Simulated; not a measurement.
## 1T-SnSSe bilayer (AA) in a perpendicular field

Aim: how the 1T-SnSSe bilayer (AA) screens a field along its normal, and what the field does to its bands. A positive field points along +c.

Calculated with an electronic-structure code; plane-wave DFT, PBE-D3(BJ), built-in PAW.

### 1. The starting structure

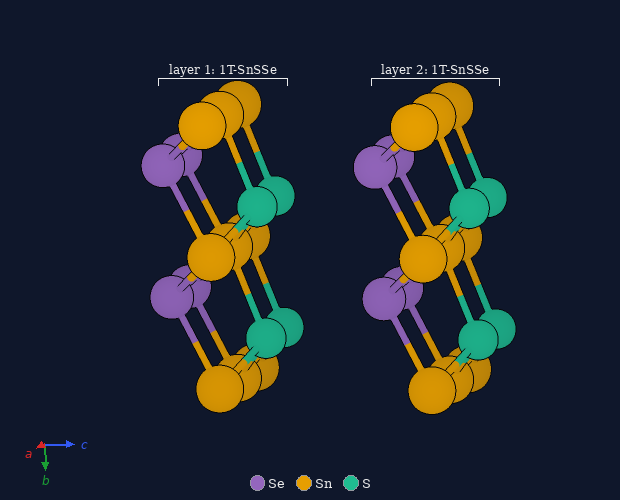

Start, viewed from the side, with the c axis across the page; selenium purple, tin orange, sulfur teal. 2×2×1 cells are drawn. Some periodic images of atoms are drawn too.

The cell holds 6 atoms: 2 Se, 2 Sn and 2 S. Cell: a = 3.785 Å, b = 3.785 Å, c = 45.246 Å, α = 90.0°, β = 90.0°, γ = 120.0°. Regions: layer 1: 1T-SnSSe, 3 atoms (1 Se, 1 Sn and 1 S); layer 2: 1T-SnSSe, 3 atoms (1 Se, 1 Sn and 1 S). Vacuum lies along c.

### 2. Relaxation

The starting cell is a guess, so the in-plane lattice and the atoms are relaxed first, with the slab cut off from its images along the normal.

input.yaml reads:

```yaml
crystal:
  lattice:
    - [3.785, 0.0, 0.0]
    - [-1.8925, 3.2779061533, 0.0]
    - [0.0, 0.0, 45.245742039]
  atoms:
    - { symbol: Se, position: [0.6666666667, 0.3333333333, 0.4210340939] }
    - { symbol: Sn, position: [0.0, 0.0, 0.446526964] }
    - { symbol: S, position: [0.3333333333, 0.6666666667, 0.466295171] }
    - { symbol: Se, position: [0.6666666667, 0.3333333333, 0.533704829] }
    - { symbol: Sn, position: [0.0, 0.0, 0.5591976993] }
    - { symbol: S, position: [0.3333333333, 0.6666666667, 0.5789659061] }
  periodic: [true, true, false]
kpoints:
  mp_grid: { grid: [12, 12, 1] }
hamiltonian:
  xc: pbe
  dispersion: d3bj
scf:
  occupations: { method: fermi_dirac, width: 0.05 }
  convergence: { dr2_threshold: 1.0e-09 }
relax:
  f_tol: 0.004
  max_steps: 90
  cell: {}
output:
  write_potential: true
  write_density: true
  volumetric_format: npy
```

Command:

```bash
> dft run input.yaml --threads 2 --pin off --max-ram 3072MiB --backend cpu --events-out ev --progress --plain --runs-dir out
```

Numbers of over 12 decimals in the logs are rounded to 6 here.

Output:

```text
Warning: relax.cell: scf.convergence.dr2_threshold = 1e-9 eV is looser than the 2.04097967491e-10 eV advised for a relaxation that steers and ends on the stress (1e-10 eV for each atom of the cell: 6, times the square of relax.cell.stress_2d_tol = 0.05 N/m over 17.1 Å (the atoms' height at the walk's start and 5 Å past either face), 2.916e-2 GPa, over a crystal's default 0.05). What an SCF threshold leaves in a stress goes as its square root, and in the free energy as the threshold itself, and one threshold admits the most on a small cell: [figures from the program's tests cut] Set scf.convergence.dr2_threshold to 2.04097967491e-10 eV or tighter. [rest of the remark cut]
Engine: dft, x86_64-unknown-linux-gnu
Pseudopotentials: kind: paw
Pseudopotential: Se, paw, valence charge 16, recommended cutoff 420 eV (normal), Se.paw
Pseudopotential: Sn, paw, valence charge 14, recommended cutoff 420 eV (normal), Sn.paw
Pseudopotential: S, paw, valence charge 6, recommended cutoff 420 eV (normal), S.paw
Functional definition: PBE
  parameter kappa = 0.804
  parameter beta = 0.066725
  exchange = pbe_x(kappa = kappa, mu = beta*pi^2/3)
  correlation = pbe_c(beta = beta)
Crystal: 6 atoms, lattice volume = 561.358 Å³
Basis set: ecut = 420 eV, 10987 PW (Γ), exchange–correlation on 54×54×640 points (8 copies of the dense FFT grid, shifted against one another)
Bands: 44, of which v1, the nominal top of the filled ones, is band 36 counted from 1 (35 counted from 0)
Symmetry: 6 space group operations
Space group: P3m1 (ITA 156), of the structure as read, at distance tolerance 8.2e-5 Å
k-points: 19 of 144 (time reversal used)
Non-local potential: Se, projectors of the file, l = 0: 2, l = 1: 2, l = 2: 3, l = 3: 1
Non-local potential: Sn, projectors of the file, l = 0: 2, l = 1: 2, l = 2: 2, l = 3: 2
Non-local potential: S, projectors of the file, l = 0: 2, l = 1: 2, l = 2: 2
PAW form: soft (Blöchl's): semilocal exchange-correlation on the pseudo side does not see the compensation charge
PAW one-centre angular grid: Se, 590 points (default); XC on 64 Gauss nodes
PAW one-centre angular grid: Sn, 590 points (default); XC on 64 Gauss nodes
PAW one-centre angular grid: S, 110 points (default); XC on 64 Gauss nodes
Initial density: superposition of atomic densities (neutral atoms: chi_scale 0, normalization atom), corrected by the library's trained network
Initial wavefunctions: pseudopotential atomic-orbital guess
Functional: x = pbe(κ = 0.804, μ = 0.219515), c = pbe(β = 0.066725)
SCF iter   1: F=—  HF=-24789.239286 eV  |F-HF|=—  |Δ(HF+E_count)|=         —  Δρ=2.27e-3  dr2=6.59e-2  ethr=1.77e-3  ⟨swp⟩=16.9  Hψ=5927  notcnv=0  defer=17
preconditioner: auto → Resta (q_TF=auto, 1.937 Å⁻¹)  ε∞=1.5  [insulator: Δε(μ)=0.927 eV  Ē_g=16.733 eV  σ=0.050 eV  W_gap=1.00  n_scr=56 (ndim 8)  ℏωp=11.3 eV  f_vac=0.760  D(μ)=0.00/eV (n_scr^D=0)  ε∞_Penn≈1.5  vacuum switching on, ρ_ref=2.0e-2 e/Å³]
SCF iter   2: F=—  HF=-24789.224903 eV  |F-HF|=—  |Δ(HF+E_count)|=   1.44e-2  Δρ=1.03e-3  dr2=3.47e-2  ethr=9.16e-5  ⟨swp⟩=4.2  Hψ=1953  notcnv=0  defer=52
SCF iter   3: F=—  HF=-24789.221255 eV  |F-HF|=—  |Δ(HF+E_count)|=   3.65e-3  Δρ=5.31e-4  dr2=9.20e-3  ethr=4.82e-5  ⟨swp⟩=3.7  Hψ=1376  notcnv=0  defer=52
SCF iter   4: F=—  HF=-24789.220471 eV  |F-HF|=—  |Δ(HF+E_count)|=   7.84e-4  Δρ=2.79e-4  dr2=1.07e-3  ethr=1.28e-5  ⟨swp⟩=2.4  Hψ=1027  notcnv=0  defer=52
SCF iter   5: F=—  HF=-24789.220758 eV  |F-HF|=—  |Δ(HF+E_count)|=   2.88e-4  Δρ=1.32e-4  dr2=5.73e-4  ethr=1.48e-6  ⟨swp⟩=3.3  Hψ=1508  notcnv=0  defer=52
SCF iter   6: F=—  HF=-24789.220754 eV  |F-HF|=—  |Δ(HF+E_count)|=   4.19e-6  Δρ=5.77e-5  dr2=1.56e-5  ethr=7.96e-7  ⟨swp⟩=2.7  Hψ=1025  notcnv=0  defer=52
SCF iter   7: F=—  HF=-24789.220721 eV  |F-HF|=—  |Δ(HF+E_count)|=   3.37e-5  Δρ=1.98e-5  dr2=1.69e-6  ethr=2.17e-8  ⟨swp⟩=3.5  Hψ=1922  notcnv=0  defer=52
SCF iter   8: F=—  HF=-24789.220777 eV  |F-HF|=—  |Δ(HF+E_count)|=   5.64e-5  Δρ=6.14e-6  dr2=1.71e-7  ethr=2.35e-9  ⟨swp⟩=3.4  Hψ=1793  notcnv=0  defer=52
SCF iter   9: F=—  HF=-24789.220777 eV  |F-HF|=—  |Δ(HF+E_count)|=   1.47e-7  Δρ=1.76e-6  dr2=1.39e-8  ethr=2.38e-10  ⟨swp⟩=3.3  Hψ=1552  notcnv=0  defer=52
SCF iter  10: F=—  HF=-24789.220777 eV  |F-HF|=—  |Δ(HF+E_count)|=   2.79e-8  Δρ=5.23e-7  dr2=1.79e-9  ethr=1.93e-11  ⟨swp⟩=3.4  Hψ=1757  notcnv=0  defer=52
SCF iter  11: F=-24789.220777 eV  HF=-24789.220777 eV  |F-HF|=1.21e-9  |Δ(HF+E_count)|=   6.13e-9  Δρ=1.63e-7  dr2=1.83e-10  ethr=1.39e-12  ⟨swp⟩=12.6  Hψ=6456  notcnv=0
SCF 1 converged in 11 iterations: F = -24789.220777 eV  dr2 = 1.83e-10
  greatest PAW one-centre occupation: 1.000 electrons in one spin orbital (limit 2), on the Se atom at site 3 (counted from 0), in its partial waves of l = 2
relax step   1: F+E_penalty+E_count = -24789.22077714 eV  Δ(F+E_penalty+E_count) = +0.000e0 eV  max|allowed force component| = 5.153e0 eV/Å  Δτ_max = 0.0000 Å  P = +36.476 N/m  Ω = 561.358 Å³  fix = [c, alpha, beta]  reactions: c +0.000 N/m  (11 SCF iters, accepted)
Crystal: 6 atoms, lattice volume = 577.064 Å³
Basis set: ecut = 420 eV, 11215 PW (Γ), exchange–correlation on 54×54×640 points (8 copies of the dense FFT grid, shifted against one another)
Initial density: handed on by an earlier stage of this run
Initial wavefunctions: those handed on with the density
iter 1 solved again at ethr=3.25e-4 eV; its pass at ethr=3.10e-3 eV (dr2=2.34e-1 eV) is discarded
SCF iter   1: F=—  HF=-24792.744335 eV  |F-HF|=—  |Δ(HF+E_count)|=         —  Δρ=5.43e-3  dr2=2.31e-1  ethr=3.25e-4  ⟨swp⟩=4.4  Hψ=5661  notcnv=0
preconditioner: auto → Resta (q_TF=auto, 1.929 Å⁻¹)  ε∞=1.5  [insulator: Δε(μ)=0.818 eV  Ē_g=16.227 eV  σ=0.050 eV  W_gap=1.00  n_scr=56 (ndim 8)  ℏωp=11.1 eV  f_vac=0.754  D(μ)=0.00/eV (n_scr^D=0)  ε∞_Penn≈1.5  vacuum switching on, ρ_ref=1.9e-2 e/Å³]
SCF iter   2: F=—  HF=-24792.695046 eV  |F-HF|=—  |Δ(HF+E_count)|=   4.93e-2  Δρ=2.64e-3  dr2=6.41e-2  ethr=3.21e-4  ⟨swp⟩=5.4  Hψ=1726  notcnv=0
SCF iter   3: F=—  HF=-24792.701368 eV  |F-HF|=—  |Δ(HF+E_count)|=   6.32e-3  Δρ=1.68e-3  dr2=1.32e-1  ethr=8.90e-5  ⟨swp⟩=5.4  Hψ=1934  notcnv=0  defer=17
SCF iter   4: F=—  HF=-24792.687134 eV  |F-HF|=—  |Δ(HF+E_count)|=   1.42e-2  Δρ=1.02e-3  dr2=6.60e-3  ethr=8.90e-5  ⟨swp⟩=3.9  Hψ=1386  notcnv=0  defer=44
SCF iter   5: F=—  HF=-24792.687760 eV  |F-HF|=—  |Δ(HF+E_count)|=   6.26e-4  Δρ=4.08e-4  dr2=4.45e-3  ethr=9.17e-6  ⟨swp⟩=3.8  Hψ=1636  notcnv=0  defer=44
SCF iter   6: F=—  HF=-24792.687310 eV  |F-HF|=—  |Δ(HF+E_count)|=   4.50e-4  Δρ=1.79e-4  dr2=1.77e-4  ethr=6.18e-6  ⟨swp⟩=2.3  Hψ=1104  notcnv=0  defer=43
[...]
relax step   5: F+E_penalty+E_count = -24794.44566577 eV  Δ(F+E_penalty+E_count) = -8.267e-2 eV  max|allowed force component| = 1.159e-1 eV/Å  Δτ_max = 0.1944 Å  P = -0.997 N/m  Ω = 562.348 Å³  energy of the carried Pulay correction = -1.151e-4 eV  fix = [c, alpha, beta]  reactions: c -0.000 N/m  (13 SCF iters, accepted)
relax step   6: F+E_penalty+E_count = -24794.46821792 eV  Δ(F+E_penalty+E_count) = -2.255e-2 eV  max|allowed force component| = 1.269e-1 eV/Å  Δτ_max = 0.1252 Å  P = -0.390 N/m  Ω = 553.617 Å³  energy of the carried Pulay correction = +9.072e-4 eV  fix = [c, alpha, beta]  reactions: c -0.000 N/m  (13 SCF iters, accepted)
relax step   7: F+E_penalty+E_count = -24794.47130724 eV  Δ(F+E_penalty+E_count) = -3.089e-3 eV  max|allowed force component| = 5.166e-2 eV/Å  Δτ_max = 0.0419 Å  P = -0.087 N/m  Ω = 551.822 Å³  energy of the carried Pulay correction = +1.119e-3 eV  fix = [c, alpha, beta]  reactions: c -0.000 N/m  (10 SCF iters, accepted)
relax step   8: F+E_penalty+E_count = -24794.47159406 eV  Δ(F+E_penalty+E_count) = -2.868e-4 eV  max|allowed force component| = 2.703e-3 eV/Å  Δτ_max = 0.0080 Å  P = -0.018 N/m  Ω = 551.473 Å³  energy of the carried Pulay correction = +1.161e-3 eV  fix = [c, alpha, beta]  reactions: c -0.000 N/m  (9 SCF iters, accepted)
relax step   9: F+E_penalty+E_count = -24794.47100325 eV  Δ(F+E_penalty+E_count) = +5.908e-4 eV  max|allowed force component| = 2.586e-3 eV/Å  Δτ_max = 0.0000 Å  P = -0.060 N/m  Ω = 551.473 Å³  fix = [c, alpha, beta]  reactions: c -0.000 N/m  stress off target by 5.97e-2 N/m on what of the cell is left free  SCF on the basis re-selected at this cell (its energy is not comparable with the rows above)  (7 SCF iters)
relax step  10: F+E_penalty+E_count = -24794.47105973 eV  Δ(F+E_penalty+E_count) = -5.648e-5 eV  max|allowed force component| = 2.050e-3 eV/Å  Δτ_max = 0.0035 Å  P = +0.014 N/m  Ω = 550.926 Å³  energy of the carried Pulay correction = +3.437e-5 eV  fix = [c, alpha, beta]  reactions: c +0.000 N/m  (8 SCF iters, accepted)
iter 1 solved again at ethr=4.90e-7 eV; its pass at ethr=3.10e-3 eV (dr2=3.53e-4 eV) is discarded
SCF iter   1: F=—  HF=-24794.470953 eV  |F-HF|=—  |Δ(HF+E_count)|=         —  Δρ=1.24e-6  dr2=8.18e-9  ethr=4.90e-7  ⟨swp⟩=5.4  Hψ=8453  notcnv=0
eigensolver tolerance schedule: the retry pair's looser diagonalisation over-reported the residual by 43087.07 of it (diagonalisation noise at an unbounded share of the residual, at the tolerance the schedule requests for it); recorded, not acted on — ethr = c·dr2/N_el stays at c = 1.0e-1
preconditioner: auto → Resta (q_TF=auto, 1.944 Å⁻¹)  ε∞=1.5  [insulator: Δε(μ)=0.806 eV  Ē_g=15.722 eV  σ=0.050 eV  W_gap=1.00  n_scr=44 (ndim 8)  ℏωp=11.4 eV  f_vac=0.723  D(μ)=0.00/eV (n_scr^D=0)  ε∞_Penn≈1.5  vacuum switching on, ρ_ref=1.8e-2 e/Å³]
SCF iter   2: F=—  HF=-24794.471026 eV  |F-HF|=—  |Δ(HF+E_count)|=   7.31e-5  Δρ=9.36e-7  dr2=8.87e-9  ethr=1.14e-11  ⟨swp⟩=6.7  Hψ=3570  notcnv=0
SCF iter   3: F=—  HF=-24794.471026 eV  |F-HF|=—  |Δ(HF+E_count)|=   2.46e-9  Δρ=5.58e-7  dr2=2.06e-9  ethr=1.14e-11  ⟨swp⟩=2.5  Hψ=1175  notcnv=0
SCF iter   4: F=—  HF=-24794.471026 eV  |F-HF|=—  |Δ(HF+E_count)|=  2.76e-10  Δρ=4.45e-7  dr2=2.01e-9  ethr=2.86e-12  ⟨swp⟩=2.6  Hψ=1284  notcnv=0
SCF iter   5: F=-24794.471026 eV  HF=-24794.471026 eV  |F-HF|=6.55e-11  |Δ(HF+E_count)|=  1.67e-10  Δρ=2.14e-7  dr2=3.51e-10  ethr=1.39e-12  ⟨swp⟩=13.1  Hψ=6660  notcnv=0
SCF 11 converged in 5 iterations: F = -24794.471026 eV  dr2 = 3.51e-10
relax step  11: F+E_penalty+E_count = -24794.47102603 eV  Δ(F+E_penalty+E_count) = +3.370e-5 eV  max|allowed force component| = 2.030e-3 eV/Å  Δτ_max = 0.0000 Å  P = +0.014 N/m  Ω = 550.926 Å³  fix = [c, alpha, beta]  reactions: c +0.000 N/m  stress off target by 1.37e-2 N/m on what of the cell is left free  SCF on the basis re-selected at this cell (its energy is not comparable with the rows above)  (5 SCF iters)
basis re-selected at this cell: Δ(F+E_penalty+E_count) = +3.370e-5 eV, ΔP = +0.000 N/m vs the last step (what re-selecting the basis moved, of the pressure what is left beyond the Pulay correction that the steps carried, after the strain that the cell walked since its last selection, with what the two solves' SCF thresholds leave and, on support functions, any second-order correction that the steps lacked; it is no m [...]
WARN: The input density's exchange-correlation potential varies sharply where the density is thin. Do not read a vacuum level from v_tot or v_xc, or from such a field of the output density. On a cell that repeats whose density bears no net charge and no dipole along the vacuum's axis use v_es (v_loc + v_h of the components); under efield.dipole_correction with no amplitude use v_es + v_field, which holds any external [...]
SCF converged after 5 iterations
Free energy (F): -24794.471026 eV
Harris-Foulkes:  -24794.471026 eV  (|F-HF|=6.55e-11)
Internal energy: -24794.471000 eV  (E = F + TS)
E sigma→0 (E₀):  -24794.471013 eV
Entropy (-TS):   -0.000026 eV (-0.004 meV/atom)
Fermi energy:    -5.679681 eV
--- Per-component energies (eV) ---
  E_band       = -1960.990841
  E_kinetic    = 824.248696
  E_local      = -301449.089265  (includes V_loc(G=0)·N_el)
  E_nonlocal   = -1195.664908
  E_hartree    = 150359.084774
  E_xc         = -1164.029605
  E_vxc        = -559.351449  (∫ρ·V_xc dr)
  E_paw        = -13306.635221  (= ΣΔE_a)
  E_vpaw       = -299.299018  (= ΣTr[D̂ρ^β])
  E_aug_tail   = -0.001197  (compensation charges beyond the density's cutoff)
  E_ewald      = 141139.370392
  E_disp       = -1.754668  (pairwise vdW)
  E_smearing   = -0.000026  (= −TS)
  E_closure    = -0.000000  (closes the sum)
  Σ components = -24794.471026   (vs F -24794.471026, Δ=0.00e0)
--- Forces (eV/Å), atoms counted from 1 ---
  atom   1  Se     0.00000000    -0.00000000     0.00129078
  atom   2  Sn     0.00000000     0.00000000    -0.00059879
  atom   3  S      0.00000000     0.00000000    -0.00175592
  atom   4  Se     0.00000000    -0.00000000     0.00203018
  atom   5  Sn     0.00000000    -0.00000000    -0.00007861
  atom   6  S      0.00000000     0.00000000    -0.00088949
  max |Σ_I F_I| component: 1.85e-6 eV/Å
--- 2D stress c σ (N/m, compression-positive) ---
        0.013727      -0.000000       0.000000
       -0.000000       0.013727       0.000000
        0.000000       0.000000       0.000000
  P = ½ c Tr σ = 0.0137 N/m
--- Band table (eV; the first three rows and the last of 19) ---
  k-point 0: bands = [... 32 lower, -6.2699, -6.2699, -6.1100, -6.1100, -4.6849, -3.8950, -2.9636, -2.7034, ... 4 higher]
  k-point 1: bands = [... 32 lower, -6.6877, -6.4482, -6.2915, -6.1137, -4.2637, -3.7582, -2.5365, -2.3101, ... 4 higher]
  k-point 2: bands = [... 32 lower, -7.3171, -6.5587, -6.3779, -6.1608, -3.9983, -3.6891, -2.2065, -1.8396, ... 4 higher]
  k-point 18: bands = [... 32 lower, -7.5820, -7.4187, -6.8576, -6.7313, -4.5385, -3.8736, -1.1364, -1.0320, ... 4 higher]
  the weakly bound empty levels are not read free of the cell's end (no_gap_told)
--- Relaxed structure (9 steps of the walk, 9 accepted, 2 SCFs on fresh bases) ---
  F+E_penalty+E_count = -24794.47102603 eV   max|allowed force component| = 2.030e-3 eV/Å   (the final SCF, on the basis selected at the relaxed cell)
  cell:  # Å, volume = 550.9258 Å³
    - [3.749664, 2.6153834292554724e-18, 0]
    - [-1.874832, 3.247304, 0]
    - [0, 0, 45.245742039]
  atoms:
    - { symbol: Se, position: [0.666667, 0.333333, 0.401050] }
    - { symbol: Sn, position: [-2.1491097904598526e-17, 0, 0.436811] }
    - { symbol: S, position: [0.333333, 0.666667, 0.469115] }
    - { symbol: Se, position: [0.666667, 0.333333, 0.531665] }
    - { symbol: Sn, position: [1.8127349413527718e-17, 0, 0.567393] }
    - { symbol: S, position: [0.333333, 0.666667, 0.599692] }
```

It took 10 min on 2 threads of Intel Xeon at 2.50GHz (Skylake/Cascade Lake), shared host; peak memory 0.97 GiB; 20 min of CPU time.

Step by step:

| step | energy less that of the first step (eV) | largest force component (eV/Å) | volume (Å³) |
| --- | --- | --- | --- |
| 1 | 0.0000 | 5.1528 | 561.36 |
| 2 | -3.4664 | 3.1580 | 577.06 |
| 3 | -4.8369 | 1.3349 | 574.88 |
| 4 | -5.1422 | 0.1990 | 565.97 |
| 5 | -5.2249 | 0.1159 | 562.35 |
| 6 | -5.2474 | 0.1269 | 553.62 |
| 7 | -5.2505 | 0.0517 | 551.82 |
| 8 | -5.2508 | 0.0027 | 551.47 |
| 9* | -5.2502 | 0.0026 | 551.47 |
| 10 | -5.2503 | 0.0021 | 550.93 |
| 11* | -5.2502 | 0.0020 | 550.93 |

Relaxation steps marked * repeat the geometry before them on a plane-wave basis chosen anew for their cell, so energy and pressure can jump there.

The run keeps the 6 symmetry operations that it works with, so distortions that break them were not tested.

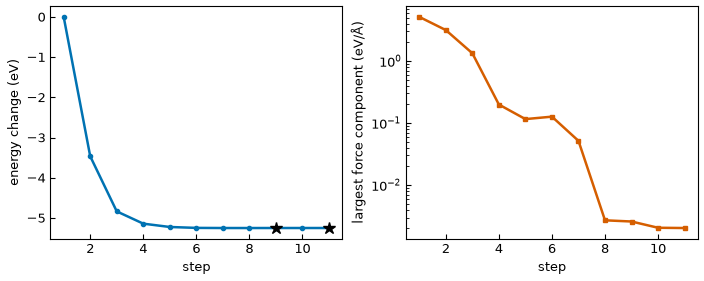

Energy and largest force along the relaxation. Stars mark steps on a basis chosen anew.

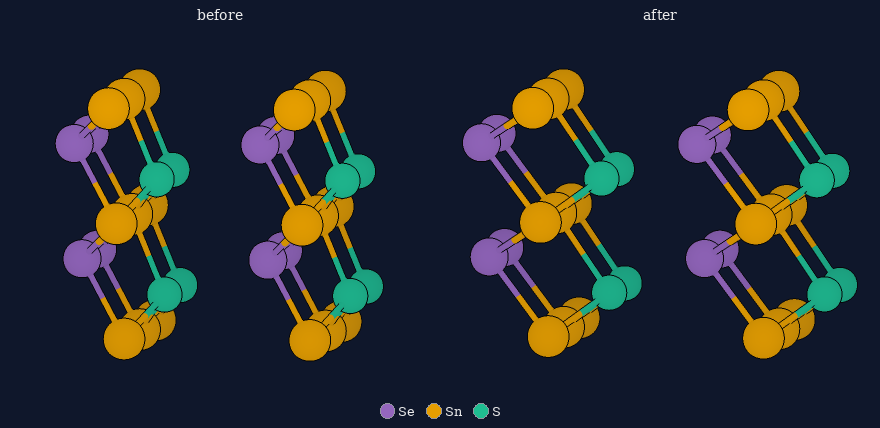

Before and after, at one scale.

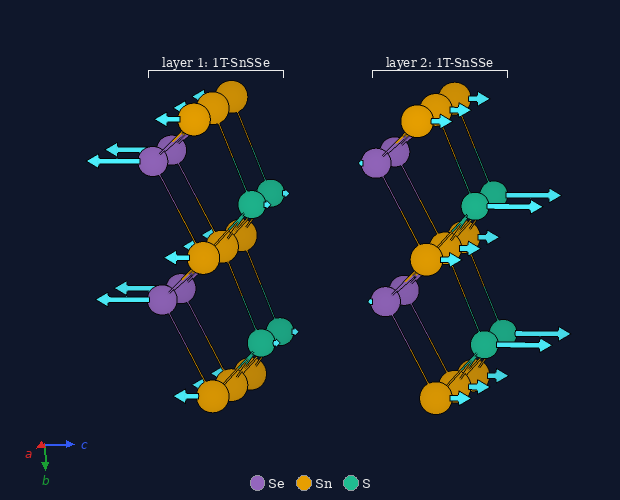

Displacements in the relaxation, exaggerated, measured against the changing cell; the longest in the cell stands for 0.94 Å. 2×2×1 cells are drawn. Some periodic images of atoms are drawn too.

| cell as run | before | after | change |
| --- | --- | --- | --- |
| a (Å) | 3.785 | 3.750 | -0.9 % |
| b (Å) | 3.785 | 3.750 | -0.9 % |

The atoms that moved most (Å, along periodic axes as changes of fractional coordinates times the final cell, across vacuum about the mean position):

| atom | dx | dy | dz | length |
| --- | --- | --- | --- | --- |
| S6 | 0.000 | 0.000 | 0.938 | 0.938 |
| Se1 | 0.000 | 0.000 | -0.904 | 0.904 |
| Sn2 | 0.000 | 0.000 | -0.440 | 0.440 |
| Sn5 | 0.000 | 0.000 | 0.371 | 0.371 |
| S3 | 0.000 | 0.000 | 0.128 | 0.128 |
| Se4 | 0.000 | 0.000 | -0.092 | 0.092 |

The relaxed structure:

```xyz
6
Lattice="3.7497 0.0000 0.0000 -1.8748 3.2473 0.0000 0.0000 0.0000 45.2457" Properties=species:S:1:pos:R:3
Se    1.8748    1.0824   18.1458
Sn    0.0000    0.0000   19.7638
S     0.0000    2.1649   21.2254
Se    1.8748    1.0824   24.0556
Sn    0.0000    0.0000   25.6721
S     0.0000    2.1649   27.1335
```

The lattice constant a goes from 3.785 to 3.750 Å.

(Continued in part 2 of 3.)

[Logs are printed without paths, hosts, clocks, repeated set-up lines and the standing remarks that a program may print on its own settings, such as how far it seeks lower states.]

[Hosts, paths, dates, database ids (printed as entryN), source tags and the programs' standing remarks are cut or masked in the printed files.]

[Maps of the electrostatic potential energy from the program leave out the sawtooth potential of an applied field or a dipole correction, so their vacuum need not be flat; planar profiles and work functions include it.]
